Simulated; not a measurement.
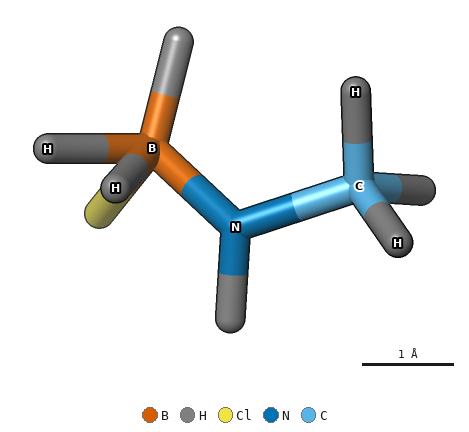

The input geometry (stick view, seen at a tilt). Bond lengths as drawn: B–Cl 1.83 Å, B–H 1.20 to 1.42 Å, B–N 1.55 Å, C–H 1.10 to 1.11 Å, C–N 1.46 Å and H–N 1.02 Å.

## Run report: CH7BClN, molecular dynamics (part 1 of 5)

- system: CH7BClN
- method: RKS PBE/6-31G*

It belongs to a series of runs on one base structure; here: dynamics from the highest image of the converged band.

**The input**
```yaml
crystal:
  periodic: [false, false, false]
  atoms:
    - { symbol: B, position_ang: [-0.116847, -0.44784, 0.122691] }
    - { symbol: H, position_ang: [-0.748823, 0.693205, 0.63515] }
    - { symbol: H, position_ang: [1.042391, -0.125809, 0.170871] }
    - { symbol: Cl, position_ang: [-0.853297, -0.668573, -1.534746] }
    - { symbol: "N", position_ang: [-0.522812, -1.452097, 1.226084] }
    - { symbol: H, position_ang: [-1.403708, -1.935589, 1.031895] }
    - { symbol: C, position_ang: [0.479492, -2.304049, 1.866827] }
    - { symbol: H, position_ang: [0.856493, -3.093214, 1.18661] }
    - { symbol: H, position_ang: [1.335088, -1.684159, 2.175595] }
    - { symbol: H, position_ang: [0.06135, -2.784226, 2.767659] }
    - { symbol: H, position_ang: [-0.824326, -0.038449, 1.280664] }
basis:
  gaussian: { orbitals: "6-31G*" }
hamiltonian:
  xc: pbe
md:
  timestep: 0.5
  n_steps: 170
  ensemble: nve
  temperature: 100.0
  initial_velocities: maxwell_boltzmann
  seed: 9791
```

Launch command:
```bash
dft run input.yaml --threads 1 --pin off --max-ram 2048MiB --backend cpu --events-out ev --progress --plain --runs-dir out
```

**The program's output**
```
Engine: dft, aarch64-unknown-linux-gnu
Functional definition: PBE
  parameter kappa = 0.804
  parameter beta = 0.06672455060314922
  exchange = pbe_x(kappa = kappa, mu = beta*pi^2/3)
  correlation = pbe_c(beta = beta)
1035 factors; their error is unknown
mean field evaluation 1: about -15822.5807 eV, gradient 5.5e1 eV
mean field evaluation 2: about -15802.7651 eV, gradient 1.0e2 eV
mean field evaluation 4: about -15829.3285 eV, gradient 5.6e0 eV
mean field evaluation 8: about -15829.3346 eV, gradient 3.1e-1 eV
mean field evaluation 16: about -15829.3348 eV, gradient 1.3e-5 eV
mean field -15829.33478120 eV, -581.7173237008 hartree, gradient 1.3e-5 eV, S^2 0.000000; 0 other end points of the search recorded, 0 dependent functions left out
the calculation of the forces begins
reference -15829.33480665 eV, -581.7173246360 hartree; 21, 21 occupied and 57, 57 virtual orbitals, 1035 factors
md step     0: t =     0.00 fs  T =   100.0 K  F+E_penalty+E_count = -15829.33478120 eV  E_kin = 0.116334 eV  conserved = -15829.21844721 eV  (26 SCF iters)
these checks for a lower state are left out or cut short: starts, cluster_reference, orbital_swaps, neighbouring_geometries, increment
1035 factors; their error is unknown
mean field -15829.33206414 eV, -581.7172238506 hartree, gradient 7.9e-6 eV, S^2 0.000000; 0 other end points of the search recorded, 0 dependent functions left out
the calculation of the forces begins
reference -15829.33208956 eV, -581.7172247848 hartree; 21, 21 occupied and 57, 57 virtual orbitals, 1035 factors
md step     1: t =     0.50 fs  T =    97.7 K  F+E_penalty+E_count = -15829.33206414 eV  E_kin = 0.113682 eV  conserved = -15829.21838189 eV  (30 SCF iters)
[... from here on the SCF iterations and repeated set-up lines of each step are left out, up to the last step ...]
md step     2: t =     1.00 fs  T =    91.6 K  F+E_penalty+E_count = -15829.32478693 eV  E_kin = 0.106539 eV  conserved = -15829.21824786 eV  (30 SCF iters)
md step     3: t =     1.50 fs  T =    83.3 K  F+E_penalty+E_count = -15829.31499961 eV  E_kin = 0.096903 eV  conserved = -15829.21809639 eV  (30 SCF iters)
md step     4: t =     2.00 fs  T =    74.9 K  F+E_penalty+E_count = -15829.30506000 eV  E_kin = 0.087086 eV  conserved = -15829.21797447 eV  (30 SCF iters)
md step     5: t =     2.50 fs  T =    67.9 K  F+E_penalty+E_count = -15829.29688384 eV  E_kin = 0.078970 eV  conserved = -15829.21791426 eV  (30 SCF iters)
md step     6: t =     3.00 fs  T =    63.2 K  F+E_penalty+E_count = -15829.29142515 eV  E_kin = 0.073497 eV  conserved = -15829.21792809 eV  (30 SCF iters)
md step     7: t =     3.50 fs  T =    60.6 K  F+E_penalty+E_count = -15829.28847394 eV  E_kin = 0.070466 eV  conserved = -15829.21800756 eV  (30 SCF iters)
md step     8: t =     4.00 fs  T =    59.0 K  F+E_penalty+E_count = -15829.28679409 eV  E_kin = 0.068670 eV  conserved = -15829.21812416 eV  (30 SCF iters)
md step     9: t =     4.50 fs  T =    57.0 K  F+E_penalty+E_count = -15829.28458486 eV  E_kin = 0.066351 eV  conserved = -15829.21823388 eV  (30 SCF iters)
md step    10: t =     5.00 fs  T =    53.2 K  F+E_penalty+E_count = -15829.28018594 eV  E_kin = 0.061899 eV  conserved = -15829.21828686 eV  (30 SCF iters)
md step    11: t =     5.50 fs  T =    46.9 K  F+E_penalty+E_count = -15829.27284915 eV  E_kin = 0.054602 eV  conserved = -15829.21824739 eV  (30 SCF iters)
md step    12: t =     6.00 fs  T =    38.8 K  F+E_penalty+E_count = -15829.26327217 eV  E_kin = 0.045156 eV  conserved = -15829.21811576 eV  (28 SCF iters)
md step    13: t =     6.50 fs  T =    30.6 K  F+E_penalty+E_count = -15829.25355939 eV  E_kin = 0.035619 eV  conserved = -15829.21794035 eV  (29 SCF iters)
md step    14: t =     7.00 fs  T =    24.6 K  F+E_penalty+E_count = -15829.24645415 eV  E_kin = 0.028653 eV  conserved = -15829.21780164 eV  (29 SCF iters)
md step    15: t =     7.50 fs  T =    22.6 K  F+E_penalty+E_count = -15829.24410807 eV  E_kin = 0.026340 eV  conserved = -15829.21776772 eV  (29 SCF iters)
md step    16: t =     8.00 fs  T =    25.1 K  F+E_penalty+E_count = -15829.24704898 eV  E_kin = 0.029197 eV  conserved = -15829.21785198 eV  (29 SCF iters)
md step    17: t =     8.50 fs  T =    30.9 K  F+E_penalty+E_count = -15829.25397729 eV  E_kin = 0.035972 eV  conserved = -15829.21800558 eV  (27 SCF iters)
md step    18: t =     9.00 fs  T =    38.1 K  F+E_penalty+E_count = -15829.26249699 eV  E_kin = 0.044345 eV  conserved = -15829.21815215 eV  (29 SCF iters)
md step    19: t =     9.50 fs  T =    44.7 K  F+E_penalty+E_count = -15829.27028451 eV  E_kin = 0.052053 eV  conserved = -15829.21823128 eV  (30 SCF iters)
md step    20: t =    10.00 fs  T =    49.7 K  F+E_penalty+E_count = -15829.27603330 eV  E_kin = 0.057810 eV  conserved = -15829.21822310 eV  (30 SCF iters)
md step    21: t =    10.50 fs  T =    53.0 K  F+E_penalty+E_count = -15829.27979535 eV  E_kin = 0.061651 eV  conserved = -15829.21814422 eV  (31 SCF iters)
md step    22: t =    11.00 fs  T =    55.6 K  F+E_penalty+E_count = -15829.28275004 eV  E_kin = 0.064719 eV  conserved = -15829.21803077 eV  (31 SCF iters)
md step    23: t =    11.50 fs  T =    59.1 K  F+E_penalty+E_count = -15829.28664893 eV  E_kin = 0.068727 eV  conserved = -15829.21792162 eV  (30 SCF iters)
md step    24: t =    12.00 fs  T =    64.8 K  F+E_penalty+E_count = -15829.29319785 eV  E_kin = 0.075350 eV  conserved = -15829.21784793 eV  (30 SCF iters)
md step    25: t =    12.50 fs  T =    73.7 K  F+E_penalty+E_count = -15829.30355403 eV  E_kin = 0.085726 eV  conserved = -15829.21782770 eV  (30 SCF iters)
md step    26: t =    13.00 fs  T =    86.1 K  F+E_penalty+E_count = -15829.31803952 eV  E_kin = 0.100178 eV  conserved = -15829.21786161 eV  (30 SCF iters)
md step    27: t =    13.50 fs  T =   101.6 K  F+E_penalty+E_count = -15829.33613410 eV  E_kin = 0.118203 eV  conserved = -15829.21793136 eV  (29 SCF iters)
md step    28: t =    14.00 fs  T =   119.3 K  F+E_penalty+E_count = -15829.35677907 eV  E_kin = 0.138779 eV  conserved = -15829.21799995 eV  (29 SCF iters)
md step    29: t =    14.50 fs  T =   138.4 K  F+E_penalty+E_count = -15829.37897288 eV  E_kin = 0.160954 eV  conserved = -15829.21801902 eV  (30 SCF iters)
md step    30: t =    15.00 fs  T =   158.7 K  F+E_penalty+E_count = -15829.40253020 eV  E_kin = 0.184584 eV  conserved = -15829.21794610 eV  (30 SCF iters)
md step    31: t =    15.50 fs  T =   181.3 K  F+E_penalty+E_count = -15829.42872997 eV  E_kin = 0.210961 eV  conserved = -15829.21776936 eV  (30 SCF iters)
md step    32: t =    16.00 fs  T =   208.8 K  F+E_penalty+E_count = -15829.46048134 eV  E_kin = 0.242955 eV  conserved = -15829.21752604 eV  (30 SCF iters)
md step    33: t =    16.50 fs  T =   244.5 K  F+E_penalty+E_count = -15829.50174099 eV  E_kin = 0.284441 eV  conserved = -15829.21730016 eV  (29 SCF iters)
md step    34: t =    17.00 fs  T =   291.5 K  F+E_penalty+E_count = -15829.55626033 eV  E_kin = 0.339071 eV  conserved = -15829.21718977 eV  (27 SCF iters)
md step    35: t =    17.50 fs  T =   351.5 K  F+E_penalty+E_count = -15829.62615073 eV  E_kin = 0.408879 eV  conserved = -15829.21727186 eV  (28 SCF iters)
md step    36: t =    18.00 fs  T =   424.0 K  F+E_penalty+E_count = -15829.71080607 eV  E_kin = 0.493215 eV  conserved = -15829.21759126 eV  (28 SCF iters)
md step    37: t =    18.50 fs  T =   505.6 K  F+E_penalty+E_count = -15829.80635763 eV  E_kin = 0.588186 eV  conserved = -15829.21817197 eV  (27 SCF iters)
md step    38: t =    19.00 fs  T =   590.2 K  F+E_penalty+E_count = -15829.90555390 eV  E_kin = 0.686568 eV  conserved = -15829.21898592 eV  (27 SCF iters)
md step    39: t =    19.50 fs  T =   669.4 K  F+E_penalty+E_count = -15829.99851340 eV  E_kin = 0.778686 eV  conserved = -15829.21982753 eV  (27 SCF iters)
md step    40: t =    20.00 fs  T =   735.6 K  F+E_penalty+E_count = -15830.07598229 eV  E_kin = 0.855793 eV  conserved = -15829.22018885 eV  (27 SCF iters)
md step    41: t =    20.50 fs  T =   788.2 K  F+E_penalty+E_count = -15830.13637582 eV  E_kin = 0.916890 eV  conserved = -15829.21948534 eV  (27 SCF iters)
md step    42: t =    21.00 fs  T =   838.0 K  F+E_penalty+E_count = -15830.19281041 eV  E_kin = 0.974916 eV  conserved = -15829.21789401 eV  (27 SCF iters)
md step    43: t =    21.50 fs  T =   904.3 K  F+E_penalty+E_count = -15830.26893741 eV  E_kin = 1.052008 eV  conserved = -15829.21692895 eV  (27 SCF iters)
md step    44: t =    22.00 fs  T =   996.9 K  F+E_penalty+E_count = -15830.37781814 eV  E_kin = 1.159718 eV  conserved = -15829.21810002 eV  (28 SCF iters)
md step    45: t =    22.50 fs  T =  1101.8 K  F+E_penalty+E_count = -15830.50264545 eV  E_kin = 1.281814 eV  conserved = -15829.22083137 eV  (29 SCF iters)
md step    46: t =    23.00 fs  T =  1188.0 K  F+E_penalty+E_count = -15830.60514606 eV  E_kin = 1.382085 eV  conserved = -15829.22306137 eV  (28 SCF iters)
md step    47: t =    23.50 fs  T =  1229.2 K  F+E_penalty+E_count = -15830.65353617 eV  E_kin = 1.429950 eV  conserved = -15829.22358588 eV  (28 SCF iters)
md step    48: t =    24.00 fs  T =  1218.1 K  F+E_penalty+E_count = -15830.63980998 eV  E_kin = 1.417110 eV  conserved = -15829.22269991 eV  (28 SCF iters)
md step    49: t =    24.50 fs  T =  1165.1 K  F+E_penalty+E_count = -15830.57662303 eV  E_kin = 1.355380 eV  conserved = -15829.22124351 eV  (28 SCF iters)
md step    50: t =    25.00 fs  T =  1088.1 K  F+E_penalty+E_count = -15830.48562974 eV  E_kin = 1.265791 eV  conserved = -15829.21983836 eV  (28 SCF iters)
md step    51: t =    25.50 fs  T =  1005.3 K  F+E_penalty+E_count = -15830.38823841 eV  E_kin = 1.169488 eV  conserved = -15829.21875069 eV  (29 SCF iters)
md step    52: t =    26.00 fs  T =   931.2 K  F+E_penalty+E_count = -15830.30130822 eV  E_kin = 1.083275 eV  conserved = -15829.21803295 eV  (29 SCF iters)
md step    53: t =    26.50 fs  T =   875.4 K  F+E_penalty+E_count = -15830.23609228 eV  E_kin = 1.018441 eV  conserved = -15829.21765111 eV  (29 SCF iters)
md step    54: t =    27.00 fs  T =   843.3 K  F+E_penalty+E_count = -15830.19861425 eV  E_kin = 0.981071 eV  conserved = -15829.21754284 eV  (29 SCF iters)
md step    55: t =    27.50 fs  T =   836.3 K  F+E_penalty+E_count = -15830.19055672 eV  E_kin = 0.972909 eV  conserved = -15829.21764765 eV  (29 SCF iters)
md step    56: t =    28.00 fs  T =   852.9 K  F+E_penalty+E_count = -15830.21016475 eV  E_kin = 0.992226 eV  conserved = -15829.21793849 eV  (27 SCF iters)
md step    57: t =    28.50 fs  T =   889.0 K  F+E_penalty+E_count = -15830.25267917 eV  E_kin = 1.034228 eV  conserved = -15829.21845129 eV  (29 SCF iters)
md step    58: t =    29.00 fs  T =   937.5 K  F+E_penalty+E_count = -15830.30989432 eV  E_kin = 1.090612 eV  conserved = -15829.21928280 eV  (29 SCF iters)
md step    59: t =    29.50 fs  T =   987.2 K  F+E_penalty+E_count = -15830.36893833 eV  E_kin = 1.148415 eV  conserved = -15829.22052342 eV  (29 SCF iters)
md step    60: t =    30.00 fs  T =  1022.3 K  F+E_penalty+E_count = -15830.41139940 eV  E_kin = 1.189317 eV  conserved = -15829.22208257 eV  (28 SCF iters)
md step    61: t =    30.50 fs  T =  1024.7 K  F+E_penalty+E_count = -15830.41550109 eV  E_kin = 1.192102 eV  conserved = -15829.22339944 eV  (28 SCF iters)
md step    62: t =    31.00 fs  T =   981.7 K  F+E_penalty+E_count = -15830.36533757 eV  E_kin = 1.142055 eV  conserved = -15829.22328221 eV  (28 SCF iters)
md step    63: t =    31.50 fs  T =   900.6 K  F+E_penalty+E_count = -15830.26835291 eV  E_kin = 1.047750 eV  conserved = -15829.22060276 eV  (28 SCF iters)
md step    64: t =    32.00 fs  T =   819.1 K  F+E_penalty+E_count = -15830.16921616 eV  E_kin = 0.952925 eV  conserved = -15829.21629112 eV  (28 SCF iters)
md step    65: t =    32.50 fs  T =   789.8 K  F+E_penalty+E_count = -15830.13282007 eV  E_kin = 0.918748 eV  conserved = -15829.21407209 eV  (28 SCF iters)
md step    66: t =    33.00 fs  T =   837.7 K  F+E_penalty+E_count = -15830.19103438 eV  E_kin = 0.974556 eV  conserved = -15829.21647821 eV  (28 SCF iters)
md step    67: t =    33.50 fs  T =   934.6 K  F+E_penalty+E_count = -15830.30845911 eV  E_kin = 1.087294 eV  conserved = -15829.22116495 eV  (28 SCF iters)
md step    68: t =    34.00 fs  T =  1022.9 K  F+E_penalty+E_count = -15830.41421397 eV  E_kin = 1.189983 eV  conserved = -15829.22423128 eV  (28 SCF iters)
md step    69: t =    34.50 fs  T =  1059.9 K  F+E_penalty+E_count = -15830.45753963 eV  E_kin = 1.233056 eV  conserved = -15829.22448319 eV  (28 SCF iters)
md step    70: t =    35.00 fs  T =  1036.4 K  F+E_penalty+E_count = -15830.42864092 eV  E_kin = 1.205666 eV  conserved = -15829.22297517 eV  (28 SCF iters)
md step    71: t =    35.50 fs  T =   967.1 K  F+E_penalty+E_count = -15830.34606240 eV  E_kin = 1.125061 eV  conserved = -15829.22100150 eV  (28 SCF iters)
md step    72: t =    36.00 fs  T =   875.5 K  F+E_penalty+E_count = -15830.23776326 eV  E_kin = 1.018469 eV  conserved = -15829.21929452 eV  (29 SCF iters)
md step    73: t =    36.50 fs  T =   783.2 K  F+E_penalty+E_count = -15830.12925799 eV  E_kin = 0.911151 eV  conserved = -15829.21810686 eV  (29 SCF iters)
md step    74: t =    37.00 fs  T =   706.2 K  F+E_penalty+E_count = -15830.03894219 eV  E_kin = 0.821503 eV  conserved = -15829.21743904 eV  (30 SCF iters)
md step    75: t =    37.50 fs  T =   653.6 K  F+E_penalty+E_count = -15829.97753008 eV  E_kin = 0.760340 eV  conserved = -15829.21719019 eV  (28 SCF iters)
md step    76: t =    38.00 fs  T =   629.2 K  F+E_penalty+E_count = -15829.94926308 eV  E_kin = 0.732011 eV  conserved = -15829.21725200 eV  (30 SCF iters)
md step    77: t =    38.50 fs  T =   632.5 K  F+E_penalty+E_count = -15829.95338199 eV  E_kin = 0.735806 eV  conserved = -15829.21757601 eV  (30 SCF iters)
md step    78: t =    39.00 fs  T =   659.0 K  F+E_penalty+E_count = -15829.98482647 eV  E_kin = 0.766618 eV  conserved = -15829.21820830 eV  (30 SCF iters)
md step    79: t =    39.50 fs  T =   700.0 K  F+E_penalty+E_count = -15830.03365904 eV  E_kin = 0.814389 eV  conserved = -15829.21927031 eV  (30 SCF iters)
md step    80: t =    40.00 fs  T =   741.6 K  F+E_penalty+E_count = -15830.08358262 eV  E_kin = 0.862734 eV  conserved = -15829.22084892 eV  (30 SCF iters)
md step    81: t =    40.50 fs  T =   763.8 K  F+E_penalty+E_count = -15830.11134928 eV  E_kin = 0.888610 eV  conserved = -15829.22273960 eV  (30 SCF iters)
md step    82: t =    41.00 fs  T =   745.1 K  F+E_penalty+E_count = -15830.09090562 eV  E_kin = 0.866816 eV  conserved = -15829.22408926 eV  (30 SCF iters)
md step    83: t =    41.50 fs  T =   673.6 K  F+E_penalty+E_count = -15830.00702324 eV  E_kin = 0.783655 eV  conserved = -15829.22336866 eV  (29 SCF iters)
md step    84: t =    42.00 fs  T =   565.0 K  F+E_penalty+E_count = -15829.87695342 eV  E_kin = 0.657251 eV  conserved = -15829.21970231 eV  (29 SCF iters)
md step    85: t =    42.50 fs  T =   467.7 K  F+E_penalty+E_count = -15829.75940632 eV  E_kin = 0.544131 eV  conserved = -15829.21527530 eV  (29 SCF iters)
md step    86: t =    43.00 fs  T =   434.5 K  F+E_penalty+E_count = -15829.72000045 eV  E_kin = 0.505502 eV  conserved = -15829.21449852 eV  (29 SCF iters)
md step    87: t =    43.50 fs  T =   474.3 K  F+E_penalty+E_count = -15829.76998446 eV  E_kin = 0.551721 eV  conserved = -15829.21826369 eV  (29 SCF iters)
md step    88: t =    44.00 fs  T =   542.9 K  F+E_penalty+E_count = -15829.85413396 eV  E_kin = 0.631583 eV  conserved = -15829.22255138 eV  (29 SCF iters)
md step    89: t =    44.50 fs  T =   585.9 K  F+E_penalty+E_count = -15829.90564376 eV  E_kin = 0.681581 eV  conserved = -15829.22406281 eV  (29 SCF iters)
md step    90: t =    45.00 fs  T =   578.0 K  F+E_penalty+E_count = -15829.89537869 eV  E_kin = 0.672411 eV  conserved = -15829.22296807 eV  (31 SCF iters)
md step    91: t =    45.50 fs  T =   526.8 K  F+E_penalty+E_count = -15829.83381176 eV  E_kin = 0.612893 eV  conserved = -15829.22091867 eV  (31 SCF iters)
md step    92: t =    46.00 fs  T =   455.1 K  F+E_penalty+E_count = -15829.74858584 eV  E_kin = 0.529452 eV  conserved = -15829.21913392 eV  (31 SCF iters)
md step    93: t =    46.50 fs  T =   384.9 K  F+E_penalty+E_count = -15829.66574847 eV  E_kin = 0.447721 eV  conserved = -15829.21802728 eV  (31 SCF iters)
md step    94: t =    47.00 fs  T =   330.8 K  F+E_penalty+E_count = -15829.60232059 eV  E_kin = 0.384815 eV  conserved = -15829.21750526 eV  (28 SCF iters)
md step    95: t =    47.50 fs  T =   300.4 K  F+E_penalty+E_count = -15829.56675112 eV  E_kin = 0.349426 eV  conserved = -15829.21732553 eV  (30 SCF iters)
md step    96: t =    48.00 fs  T =   296.3 K  F+E_penalty+E_count = -15829.56206952 eV  E_kin = 0.344742 eV  conserved = -15829.21732726 eV  (29 SCF iters)
md step    97: t =    48.50 fs  T =   318.6 K  F+E_penalty+E_count = -15829.58816870 eV  E_kin = 0.370657 eV  conserved = -15829.21751154 eV  (30 SCF iters)
md step    98: t =    49.00 fs  T =   364.3 K  F+E_penalty+E_count = -15829.64186429 eV  E_kin = 0.423854 eV  conserved = -15829.21801054 eV  (29 SCF iters)
md step    99: t =    49.50 fs  T =   426.5 K  F+E_penalty+E_count = -15829.71513464 eV  E_kin = 0.496151 eV  conserved = -15829.21898392 eV  (30 SCF iters)
md step   100: t =    50.00 fs  T =   492.3 K  F+E_penalty+E_count = -15829.79314686 eV  E_kin = 0.572703 eV  conserved = -15829.22044420 eV  (29 SCF iters)
md step   101: t =    50.50 fs  T =   543.9 K  F+E_penalty+E_count = -15829.85478523 eV  E_kin = 0.632788 eV  conserved = -15829.22199687 eV  (29 SCF iters)
md step   102: t =    51.00 fs  T =   564.5 K  F+E_penalty+E_count = -15829.87940005 eV  E_kin = 0.656761 eV  conserved = -15829.22263914 eV  (29 SCF iters)
md step   103: t =    51.50 fs  T =   550.7 K  F+E_penalty+E_count = -15829.86184038 eV  E_kin = 0.640665 eV  conserved = -15829.22117564 eV  (29 SCF iters)
md step   104: t =    52.00 fs  T =   524.7 K  F+E_penalty+E_count = -15829.82817745 eV  E_kin = 0.610374 eV  conserved = -15829.21780325 eV  (29 SCF iters)
md step   105: t =    52.50 fs  T =   528.1 K  F+E_penalty+E_count = -15829.82966824 eV  E_kin = 0.614348 eV  conserved = -15829.21532034 eV  (29 SCF iters)
md step   106: t =    53.00 fs  T =   589.3 K  F+E_penalty+E_count = -15829.90203670 eV  E_kin = 0.685508 eV  conserved = -15829.21652886 eV  (29 SCF iters)
md step   107: t =    53.50 fs  T =   694.0 K  F+E_penalty+E_count = -15830.02757180 eV  E_kin = 0.807300 eV  conserved = -15829.22027187 eV  (29 SCF iters)
```

Run time: the PBE/6-31G* dynamics run behind this (11 atoms in its input) needed 6.7 min of wall time on one thread of Arm Neoverse V2, with a peak memory of 0.12 GiB. The host was shared, so the time is rough. The program was a development build.
